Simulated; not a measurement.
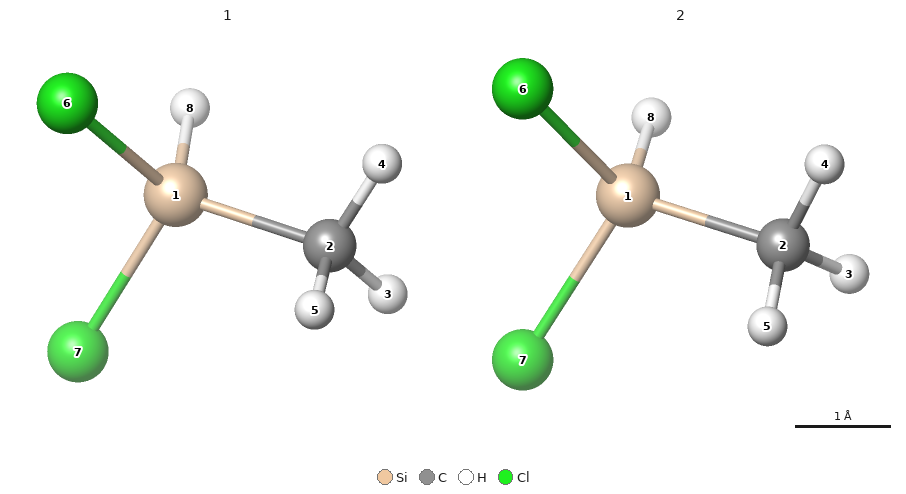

Two geometries of CH₄Cl₂Si, drawn at one scale. One is the start of a relaxation, the other its converged end. Style: ball-and-stick. Shown at a tilt.

All numbers below come from RHF/6-31G*. (no spin polarisation; force threshold 0.02 eV/Å; at most 40 steps)

### Which of the two is the end point?

Structure 1 is the relaxed one. The run prepares the start of a later molecular dynamics calculation, from a guessed geometry. The largest move after the best rigid fit is that of H3, 0.25 Å. By element the largest moves are H 0.25 Å, Cl 0.17 Å, Si 0.01 Å, C 0.01 Å. Among the contacts that change: Si1–Cl6 2.130 → 2.060 Å, C2–H5 1.110 → 1.085 Å, C2–H3 1.110 → 1.086 Å, Si1–C2 1.870 → 1.864 Å. Among the angles between lasting bonds that change: C2–Si1–H8 109.5° → 113.7°, Cl6–Si1–H8 109.5° → 107.3°. Over 7 accepted moves (9 points after the start) the energy falls by 16.6 kJ/mol. Largest force component: 1.3 eV/Å at the start, 0.00078 eV/Å at the end. The line search rejected the trial steps at points 5, 8 of the run, counted from 0.

Limits of the set-up: Hartree-Fock leaves out electron correlation.

The run behind this (8 atoms in its input) took 23 s of wall time on one thread of Arm Neoverse V1, with a peak memory of 0.15 GiB. The command was `dft run input.yaml --threads 1 --pin off --max-ram 2048MiB --backend cpu --events-out ev --progress --plain --runs-dir out`. The host was shared, so the time is rough. The program was a development build.
